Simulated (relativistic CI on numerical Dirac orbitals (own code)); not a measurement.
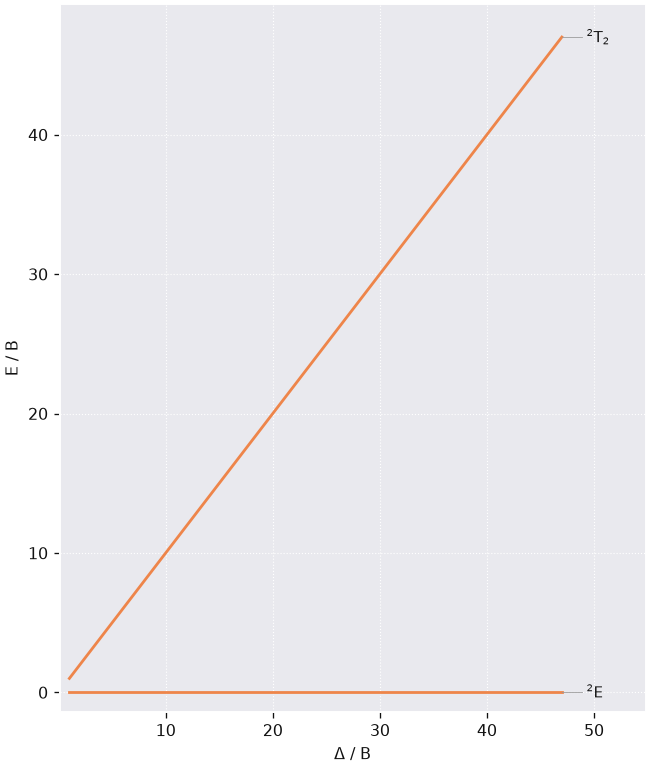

Term energies above the ground term against the cubic field splitting, with B = 670 cm⁻¹, C = 2,890 cm⁻¹. Parametric ligand-field model of a d shell (Racah B and C, crystal field, no spin-orbit coupling), computed by exact diagonalisation. Parity subscripts are left off.

Question: For which dⁿ configuration and site is this Tanabe–Sugano diagram drawn?

Answer: d⁹ in an octahedral field (d¹ in a tetrahedral field gives the same diagram). The ground term is ²E over the whole range. At Δ/B = 17.0 the lowest spin-allowed transitions from ²E go to ²T₂ at 11,400 cm⁻¹ (878 nm).
